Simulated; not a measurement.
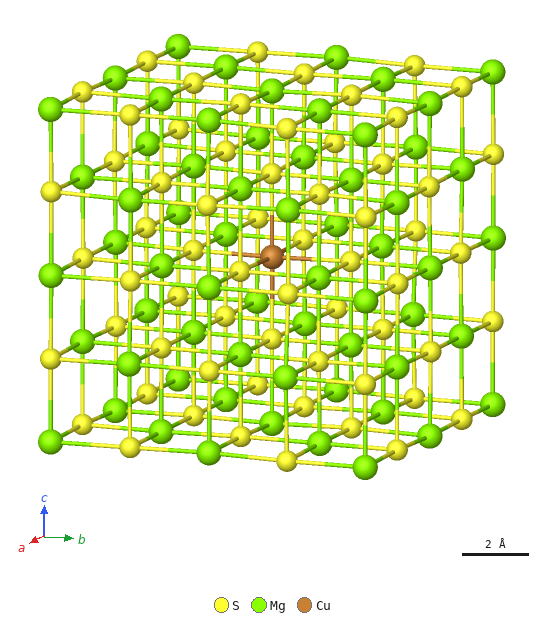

Fig. 1: The input geometry (ball-and-stick view of the cell of the calculation, seen slightly off an axis).

Geometry relaxation of Mg31CuS32 (charge +1) (part 1 of 2)

Mg31CuS32 (defect cell, 64 atoms in the cell, total charge +1), computed with DFT, PBEsol, PAW, plane waves.

## Output
```
Pseudopotentials: kind: paw
Functional definition: PBEsol
  exchange = pbesol_x
  correlation = pbesol_c
Crystal: 64 atoms, lattice volume = 1113.211 Å³
Basis set: ecut = 420 eV, 21823 PW (Γ), exchange–correlation on 144×144×144 points (8 copies of the dense FFT grid, shifted against one another)
Bands: 324, of which v1, the nominal top of the filled ones, is band 260 counted from 1 (259 counted from 0)
Symmetry: 1 space group operations
k-points: 1
Non-local potential: S, projectors of the file, l = 0: 2, l = 1: 2, l = 2: 2
Non-local potential: Mg, projectors of the file, l = 0: 3, l = 1: 2, l = 2: 1
Non-local potential: Cu, projectors of the file, l = 0: 3, l = 1: 2, l = 2: 3, l = 3: 1
PAW form: soft (Blöchl's): semilocal exchange-correlation on the pseudo side does not see the compensation charge
PAW frozen core: S, regenerated for the run's functional, and the local potential with it (the file was generated under x = pbe(κ = 0.804, μ = 0.2195149727645171), c = pbe(β = 0.06672455060314922))
PAW frozen core: Mg, regenerated for the run's functional, and the local potential with it (the file was generated under x = pbe(κ = 0.804, μ = 0.2195149727645171), c = pbe(β = 0.06672455060314922))
PAW frozen core: Cu, regenerated for the run's functional, and the local potential with it (the file was generated under x = pbe(κ = 0.804, μ = 0.2195149727645171), c = pbe(β = 0.06672455060314922))
PAW one-centre angular grid: S, 110 points (default); XC on 64 Gauss nodes
PAW one-centre angular grid: Mg, 110 points (default); XC on 64 Gauss nodes
PAW one-centre angular grid: Cu, 590 points (default); XC on 64 Gauss nodes
Initial density: superposition of atomic densities (neutral atoms scaled as one to the charged cell's electrons: chi_scale 0, normalization atom), corrected by the library's trained network
Initial wavefunctions: pseudopotential atomic-orbital guess
Functional: x = pbesol(κ = 0.804, μ = 0.12345679012345678), c = pbesol(β = 0.046)
SCF iter   1: F=—  HF=-94277.723835 eV  |F-HF|=—  |Δ(HF+E_count)|=         —  Δρ=2.62e-2  dr2=9.46e0  ethr=1.77e-3  ⟨swp⟩=6.0  Hψ=1237  notcnv=0  defer=21
preconditioner: auto → Kerker (q_TF=auto, 2.403 Å⁻¹)  [metal: Δε(μ)=0.014 eV  Ē_g=9.941 eV  σ=0.010 eV  W_gap=0.35  n_scr=250 (ndim 8)  ℏωp=18.1 eV  f_vac=0.000  D(μ)=87.99/eV (n_scr^D=1020)]
SCF iter   2: F=—  HF=-94277.188088 eV  |F-HF|=—  |Δ(HF+E_count)|=   5.36e-1  Δρ=1.38e-2  dr2=3.54e0  ethr=1.77e-3  ⟨swp⟩=2.0  Hψ=402  notcnv=0  defer=27
preconditioner: auto → Resta (q_TF=auto, 2.403 Å⁻¹)  ε∞=4.3  [insulator: Δε(μ)=0.093 eV  Ē_g=9.985 eV  σ=0.010 eV  W_gap=0.98  n_scr=250 (ndim 8)  ℏωp=18.1 eV  f_vac=0.000  D(μ)=3.84/eV (n_scr^D=6)  ε∞_Penn≈4.3]
SCF iter   3: F=—  HF=-94277.167614 eV  |F-HF|=—  |Δ(HF+E_count)|=   2.05e-2  Δρ=1.25e-2  dr2=2.21e0  ethr=6.80e-4  ⟨swp⟩=2.0  Hψ=536  notcnv=0  defer=55
SCF iter   4: F=—  HF=-94276.834362 eV  |F-HF|=—  |Δ(HF+E_count)|=   3.33e-1  Δρ=7.30e-3  dr2=6.94e-1  ethr=4.24e-4  ⟨swp⟩=2.0  Hψ=378  notcnv=0  defer=58
SCF iter   5: F=—  HF=-94276.841389 eV  |F-HF|=—  |Δ(HF+E_count)|=   7.03e-3  Δρ=7.79e-3  dr2=1.03e0  ethr=1.33e-4  ⟨swp⟩=3.0  Hψ=531  notcnv=0  defer=59
SCF iter   6: F=—  HF=-94276.762341 eV  |F-HF|=—  |Δ(HF+E_count)|=   7.90e-2  Δρ=5.94e-3  dr2=5.51e-1  ethr=1.33e-4  ⟨swp⟩=2.0  Hψ=269  notcnv=0  defer=59
SCF iter   7: F=—  HF=-94276.728491 eV  |F-HF|=—  |Δ(HF+E_count)|=   3.39e-2  Δρ=4.15e-3  dr2=2.21e-1  ethr=1.06e-4  ⟨swp⟩=2.0  Hψ=269  notcnv=0  defer=59
SCF iter   8: F=—  HF=-94276.719947 eV  |F-HF|=—  |Δ(HF+E_count)|=   8.54e-3  Δρ=2.64e-3  dr2=1.27e-1  ethr=4.26e-5  ⟨swp⟩=2.0  Hψ=269  notcnv=0  defer=59
SCF iter   9: F=—  HF=-94276.714017 eV  |F-HF|=—  |Δ(HF+E_count)|=   5.93e-3  Δρ=5.87e-4  dr2=6.65e-3  ethr=2.43e-5  ⟨swp⟩=1.0  Hψ=265  notcnv=0  defer=59
SCF iter  10: F=—  HF=-94276.718500 eV  |F-HF|=—  |Δ(HF+E_count)|=   4.48e-3  Δρ=3.79e-4  dr2=2.57e-3  ethr=1.28e-6  ⟨swp⟩=1.0  Hψ=324  notcnv=0  defer=59
SCF iter  11: F=—  HF=-94276.718466 eV  |F-HF|=—  |Δ(HF+E_count)|=   3.45e-5  Δρ=3.75e-4  dr2=2.11e-3  ethr=4.94e-7  ⟨swp⟩=2.0  Hψ=267  notcnv=0  defer=59
SCF iter  12: F=-94276.718354 eV  HF=-94276.718372 eV  |F-HF|=1.76e-5  |Δ(HF+E_count)|=   9.40e-5  Δρ=3.88e-5  dr2=1.61e-5  ethr=4.33e-9  ⟨swp⟩=21.0  Hψ=3073  notcnv=0
SCF 1 converged in 12 iterations: F = -94276.718354 eV  dr2 = 1.61e-5
  greatest PAW one-centre occupation: 1.000 electrons in one spin orbital (limit 2), on the Cu atom at site 63 (counted from 0), in its partial waves of l = 0
relax step   1: F+E_penalty+E_count = -94276.71835430 eV  Δ(F+E_penalty+E_count) = +0.000e0 eV  max|allowed force component| = 6.095e-1 eV/Å  Δτ_max = 0.0000 Å  (12 SCF iters, dr2 threshold 2.25e-5 eV, accepted)
Initial density: handed on by an earlier stage of this run
Initial wavefunctions: those handed on with the density
iter 1 solved again at ethr=7.55e-5 eV; its pass at ethr=3.10e-3 eV (dr2=3.93e-1 eV) is discarded
SCF iter   1: F=—  HF=-94277.066145 eV  |F-HF|=—  |Δ(HF+E_count)|=         —  Δρ=6.13e-3  dr2=3.83e-1  ethr=7.55e-5  ⟨swp⟩=2.0  Hψ=934  notcnv=0  defer=59
preconditioner: auto → Kerker (q_TF=auto, 2.403 Å⁻¹)  [metal: Δε(μ)=0.005 eV  Ē_g=10.034 eV  σ=0.010 eV  W_gap=0.12  n_scr=250 (ndim 8)  ℏωp=18.1 eV  f_vac=0.000  D(μ)=98.44/eV (n_scr^D=1212)]
SCF iter   2: F=—  HF=-94277.039902 eV  |F-HF|=—  |Δ(HF+E_count)|=   2.62e-2  Δρ=2.94e-3  dr2=1.15e-1  ethr=7.36e-5  ⟨swp⟩=2.0  Hψ=342  notcnv=0  defer=59
SCF iter   3: F=—  HF=-94277.057145 eV  |F-HF|=—  |Δ(HF+E_count)|=   1.72e-2  Δρ=5.69e-3  dr2=3.88e-1  ethr=2.21e-5  ⟨swp⟩=3.0  Hψ=531  notcnv=0  defer=59  recentre
SCF iter   4: F=—  HF=-94277.030202 eV  |F-HF|=—  |Δ(HF+E_count)|=   2.69e-2  Δρ=7.40e-4  dr2=1.21e-2  ethr=2.21e-5  ⟨swp⟩=2.0  Hψ=269  notcnv=0  defer=59
SCF iter   5: F=—  HF=-94277.034495 eV  |F-HF|=—  |Δ(HF+E_count)|=   4.29e-3  Δρ=9.56e-4  dr2=1.28e-2  ethr=2.33e-6  ⟨swp⟩=2.0  Hψ=589  notcnv=0  defer=59
relax step   2: F+E_penalty+E_count = -94277.03344858 eV  Δ(F+E_penalty+E_count) = -3.151e-1 eV  max|allowed force component| = 2.995e-1 eV/Å  Δτ_max = 0.0834 Å  (12 SCF iters, dr2 threshold 2.32e-5 eV, accepted)
preconditioner: auto → Kerker (q_TF=auto, 2.403 Å⁻¹)  [metal: Δε(μ)=0.006 eV  Ē_g=10.042 eV  σ=0.010 eV  W_gap=0.16  n_scr=250 (ndim 8)  ℏωp=18.1 eV  f_vac=0.000  D(μ)=97.50/eV (n_scr^D=1212)]
preconditioner: auto → Resta (q_TF=auto, 2.403 Å⁻¹)  ε∞=4.2  [insulator: Δε(μ)=0.031 eV  Ē_g=10.045 eV  σ=0.010 eV  W_gap=0.66  n_scr=250 (ndim 8)  ℏωp=18.1 eV  f_vac=0.000  D(μ)=56.89/eV (n_scr^D=514)  ε∞_Penn≈4.2]
relax step   3: F+E_penalty+E_count = -94277.11232079 eV  Δ(F+E_penalty+E_count) = -7.887e-2 eV  max|allowed force component| = 5.298e-2 eV/Å  Δτ_max = 0.0536 Å  (11 SCF iters, dr2 threshold 5.60e-6 eV, accepted)
preconditioner: auto → Kerker (q_TF=auto, 2.403 Å⁻¹)  [metal: Δε(μ)=0.005 eV  Ē_g=10.039 eV  σ=0.010 eV  W_gap=0.12  n_scr=250 (ndim 8)  ℏωp=18.1 eV  f_vac=0.000  D(μ)=98.46/eV (n_scr^D=1212)]
SCF iter  12: F=—  HF=-94277.118931 eV  |F-HF|=—  |Δ(HF+E_count)|=   9.52e-9  Δρ=5.20e-6  dr2=4.17e-7  ethr=1.92e-11  ⟨swp⟩=13.0  Hψ=2152  notcnv=0  recentre
SCF iter  13: F=—  HF=-94277.118931 eV  |F-HF|=—  |Δ(HF+E_count)|=   7.93e-9  Δρ=4.78e-6  dr2=3.11e-7  ethr=2.73e-11  ⟨swp⟩=2.0  Hψ=526  notcnv=0
SCF iter  14: F=-94277.118931 eV  HF=-94277.118931 eV  |F-HF|=2.09e-8  |Δ(HF+E_count)|=   1.23e-8  Δρ=1.11e-6  dr2=2.43e-8  ethr=1.92e-11  ⟨swp⟩=5.0  Hψ=1581  notcnv=0
SCF 4 converged in 14 iterations: F = -94277.118931 eV  dr2 = 2.43e-8
relax step   4: F+E_penalty+E_count = -94277.11893109 eV  Δ(F+E_penalty+E_count) = -6.610e-3 eV  max|allowed force component| = 3.130e-2 eV/Å  Δτ_max = 0.0143 Å  (14 SCF iters, accepted)
SCF iter   1: F=—  HF=-94277.114538 eV  |F-HF|=—  |Δ(HF+E_count)|=         —  Δρ=8.66e-4  dr2=1.10e-2  ethr=3.00e-6  ⟨swp⟩=3.0  Hψ=515  notcnv=0  defer=59
preconditioner: auto → Kerker (q_TF=auto, 2.403 Å⁻¹)  [metal: Δε(μ)=0.008 eV  Ē_g=10.038 eV  σ=0.010 eV  W_gap=0.19  n_scr=250 (ndim 8)  ℏωp=18.1 eV  f_vac=0.000  D(μ)=96.55/eV (n_scr^D=1188)]
SCF iter   2: F=—  HF=-94277.116663 eV  |F-HF|=—  |Δ(HF+E_count)|=   2.13e-3  Δρ=2.17e-3  dr2=5.75e-2  ethr=2.11e-6  ⟨swp⟩=2.0  Hψ=638  notcnv=0  defer=59  recentre
SCF iter   3: F=—  HF=-94277.114084 eV  |F-HF|=—  |Δ(HF+E_count)|=   2.58e-3  Δρ=2.45e-4  dr2=9.61e-4  ethr=2.11e-6  ⟨swp⟩=2.0  Hψ=266  notcnv=0  defer=59
SCF iter   4: F=—  HF=-94277.113977 eV  |F-HF|=—  |Δ(HF+E_count)|=   1.07e-4  Δρ=8.56e-5  dr2=1.56e-4  ethr=1.85e-7  ⟨swp⟩=1.0  Hψ=265  notcnv=0  defer=59
SCF iter   5: F=—  HF=-94277.113943 eV  |F-HF|=—  |Δ(HF+E_count)|=   3.45e-5  Δρ=1.39e-4  dr2=3.11e-4  ethr=3.00e-8  ⟨swp⟩=2.0  Hψ=487  notcnv=0  defer=59  recentre
SCF iter   6: F=—  HF=-94277.113941 eV  |F-HF|=—  |Δ(HF+E_count)|=   2.17e-6  Δρ=3.88e-5  dr2=5.91e-5  ethr=3.00e-8  ⟨swp⟩=1.0  Hψ=265  notcnv=0  defer=59
SCF iter   7: F=—  HF=-94277.119778 eV  |F-HF|=—  |Δ(HF+E_count)|=   5.84e-3  Δρ=2.73e-5  dr2=3.28e-5  ethr=1.14e-8  ⟨swp⟩=3.0  Hψ=525  notcnv=0  defer=59
SCF iter   8: F=—  HF=-94277.119776 eV  |F-HF|=—  |Δ(HF+E_count)|=   2.01e-6  Δρ=1.65e-5  dr2=1.12e-5  ethr=6.31e-9  ⟨swp⟩=1.0  Hψ=265  notcnv=0  defer=59
SCF iter   9: F=—  HF=-94277.119775 eV  |F-HF|=—  |Δ(HF+E_count)|=   2.45e-7  Δρ=1.23e-5  dr2=6.37e-6  ethr=2.15e-9  ⟨swp⟩=1.0  Hψ=265  notcnv=0  defer=59
SCF iter  10: F=—  HF=-94277.119775 eV  |F-HF|=—  |Δ(HF+E_count)|=   3.91e-7  Δρ=4.85e-6  dr2=7.35e-7  ethr=1.22e-9  ⟨swp⟩=2.0  Hψ=322  notcnv=0  defer=59
SCF iter  11: F=—  HF=-94277.119775 eV  |F-HF|=—  |Δ(HF+E_count)|=   4.64e-8  Δρ=3.79e-6  dr2=1.88e-7  ethr=1.41e-10  ⟨swp⟩=2.0  Hψ=338  notcnv=0  defer=59
SCF iter  12: F=—  HF=-94277.119775 eV  |F-HF|=—  |Δ(HF+E_count)|=   5.36e-8  Δρ=9.20e-6  dr2=1.49e-6  ethr=1.92e-11  ⟨swp⟩=12.0  Hψ=2054  notcnv=0  recentre
SCF iter  13: F=-94277.119775 eV  HF=-94277.119775 eV  |F-HF|=7.76e-8  |Δ(HF+E_count)|=   4.87e-8  Δρ=2.40e-6  dr2=8.69e-8  ethr=1.92e-11  ⟨swp⟩=5.0  Hψ=1510  notcnv=0
SCF 5 converged in 13 iterations: F = -94277.119775 eV  dr2 = 8.69e-8
relax step   5: F+E_penalty+E_count = -94277.11977482 eV  Δ(F+E_penalty+E_count) = -8.437e-4 eV  max|allowed force component| = 1.561e-2 eV/Å  Δτ_max = 0.0056 Å  (13 SCF iters, accepted)
```

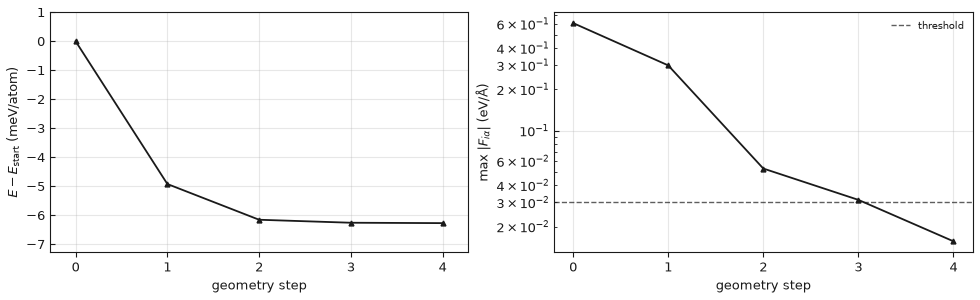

Fig. 2: Progress of the relaxation, step by step (the first geometry is step 0 here and step 1 in the log).

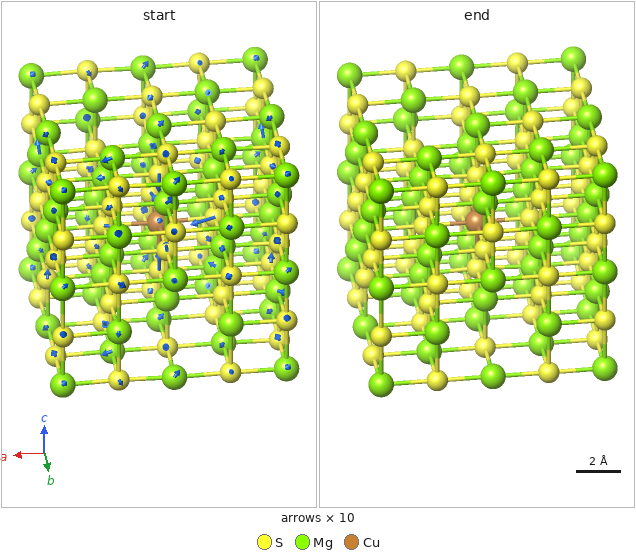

Fig. 3: Before (left) and after (right) the relaxation, at one scale (ball-and-stick view of the cell of the calculation, seen at an oblique angle). The blue arrows give the displacements, magnified 10 times. The atom that moves furthest is S4 (0.13 Å). By element the largest moves are S 0.13 Å, Mg 0.08 Å, Cu 0.03 Å. The lattice vectors keep their values. Among the contacts that change: S4–Cu64 2.597 → 2.468 Å, S14–Mg38 2.570 → 2.691 Å, S24–Cu64 2.599 → 2.478 Å, S24–Mg39 2.583 → 2.701 Å. Among the angles that change: S14–Mg60–S23 90.5° → 85.4°, S8–Mg47–S16 90.2° → 85.3°, Mg45–S8–Mg47 179.4° → 174.9°. Over 4 geometry steps the energy falls by 6.3 meV per atom. The largest force component goes from 0.61 to 0.016 eV/Å. (Atoms are counted from 1 in the order of the input.)

```
SCF converged after 13 iterations
Free energy (F): -94277.119775 eV
Harris-Foulkes:  -94277.119775 eV  (|F-HF|=7.76e-8)
Internal energy: -94277.092121 eV  (E = F + TS)
E sigma→0 (E₀):  -94277.105948 eV
Entropy (-TS):   -0.027654 eV (-0.432 meV/atom)
Fermi energy:    6.683382 eV
--- Per-component energies (eV) ---
  E_band       = -10702.588214
  E_kinetic    = 6125.645512
  E_local      = -57737.429860  (includes V_loc(G=0)·N_el)
  E_nonlocal   = 4272.487974
  E_hartree    = 21102.829813
  E_xc         = -4090.775666
  E_vxc        = -4113.598762  (∫ρ·V_xc dr)
  E_paw        = -29047.056784  (= ΣΔE_a)
  E_vpaw       = -1455.351380  (= ΣTr[D̂ρ^β])
  E_aug_tail   = 0.000212  (compensation charges beyond the density's cutoff)
  E_ewald      = -34906.806632
  E_core_change = 4.013310  (= ΣΔE_core)
  E_smearing   = -0.027654  (= −TS)
  E_closure    = 0.000000  (closes the sum)
  E_deformation_potential = 13.683973  (in the stress; not in F)
  Σ components = -94277.119775   (vs F -94277.119775, Δ=0.00e0)
--- Forces (eV/Å), atoms counted from 1 ---
  atom   1  S     -0.00305483    -0.00103040    -0.00215911
  atom   2  S     -0.00212898     0.00358828    -0.00053340
  atom   3  S     -0.00070296     0.00098625    -0.00301824
  atom   4  S      0.00714500     0.00046129     0.00019259
  atom   5  S      0.00136492     0.00117015     0.00056401
  atom   6  S      0.00417573     0.00110336    -0.00271481
  atom   7  S      0.00034975     0.00076251    -0.00339775
  atom   8  S     -0.00721713     0.00073203    -0.00364760
  atom   9  S     -0.00209306    -0.00051939     0.00042024
  atom  10  S      0.00261873     0.00158526    -0.00132475
  atom  11  S      0.00350004     0.00059633    -0.00075028
  atom  12  S      0.00025938    -0.00472429     0.00136733
  atom  13  S      0.00001357     0.00044665    -0.00107168
  atom  14  S     -0.00007104    -0.00871717    -0.00294988
  atom  15  S      0.00102217    -0.00307917    -0.00026393
  atom  16  S      0.00155284     0.01560781    -0.00069669
  atom  17  S     -0.00131173    -0.00230881     0.00080155
  atom  18  S      0.00168914    -0.00171981     0.00387075
  atom  19  S     -0.00002044     0.00144387     0.00022924
  atom  20  S     -0.00001615     0.00215048    -0.00047467
  atom  21  S     -0.00020603     0.00205678    -0.00291464
  atom  22  S      0.00082898     0.00410766     0.00165253
  atom  23  S     -0.00018825    -0.00042903    -0.00527307
  atom  24  S      0.00034637    -0.00035233    -0.00515272
  atom  25  S      0.00106139     0.00182696    -0.00006710
  atom  26  S      0.00028980     0.00369872    -0.00327179
  atom  27  S      0.00027825    -0.00228769    -0.00116693
  atom  28  S      0.00007443    -0.00071969     0.00233234
  atom  29  S     -0.00101941    -0.00023592    -0.00027745
  atom  30  S     -0.00084724     0.00191248    -0.00123301
  atom  31  S     -0.00123940    -0.00047872    -0.00209778
  atom  32  S      0.00168761    -0.00113188    -0.00294160
  atom  33  Mg    -0.00104992     0.00450436    -0.00002229
  atom  34  Mg     0.00090431    -0.00201370    -0.00099251
  atom  35  Mg     0.00300832    -0.00409302    -0.00171110
  atom  36  Mg    -0.00064631     0.00192614     0.00421940
  atom  37  Mg     0.00164609    -0.00285409     0.00032812
  atom  38  Mg    -0.00173415    -0.00388250     0.00116779
  atom  39  Mg    -0.00070012     0.00220791     0.00772817
  atom  40  Mg    -0.00217267     0.00067397     0.00307459
  atom  41  Mg     0.00431604    -0.00113656    -0.00204969
  atom  42  Mg     0.00208884    -0.00142823    -0.00217543
  atom  43  Mg    -0.00180274     0.00065143     0.00285843
  atom  44  Mg     0.00316086    -0.00073799    -0.00081506
  atom  45  Mg    -0.00669804     0.00143441     0.00464313
  atom  46  Mg    -0.00596215     0.00130865     0.00495338
  atom  47  Mg    -0.00163931    -0.00174644    -0.00155783
  atom  48  Mg    -0.00049203     0.00280240     0.00294126
  atom  49  Mg     0.00039639    -0.00461432    -0.00171337
  atom  50  Mg     0.00093201    -0.00175882     0.00190719
  atom  51  Mg     0.00049838     0.00080225    -0.00068195
  atom  52  Mg    -0.00003325    -0.00119609    -0.00098547
  atom  53  Mg    -0.00141979     0.00199721     0.00141612
  atom  54  Mg    -0.00089348     0.00351982     0.00241058
  atom  55  Mg    -0.00174321    -0.00482106     0.00110863
  atom  56  Mg     0.00184592    -0.00171162    -0.00422627
  atom  57  Mg    -0.00227965     0.00164996     0.00182072
  atom  58  Mg    -0.00253170     0.00102634     0.00332698
  atom  59  Mg     0.00400935     0.00014755    -0.00370488
  atom  60  Mg    -0.00248961    -0.00074226     0.00759997
  atom  61  Mg     0.00160419     0.00019270    -0.00291635
  atom  62  Mg     0.00323072    -0.00153656     0.00066197
  atom  63  Mg    -0.00336779    -0.00052173    -0.00263565
  atom  64  Cu     0.00186278    -0.00652831     0.00994865
  max |Σ_I F_I| component: 4.10e-5 eV/Å
```

A run of the PBEsol relaxation behind this (64 atoms in its input) took 5 s (wall time) on one NVIDIA GB200 GPU, with 8 threads of Arm Neoverse V2. The command was `dft run in.yaml --threads 8 --pin off --max-ram 118750MiB --runs-dir r --events-out ev --progress --plain --backend cuda --devices 0, --max-vram 170GiB`. The host was shared, and the program was a development build.
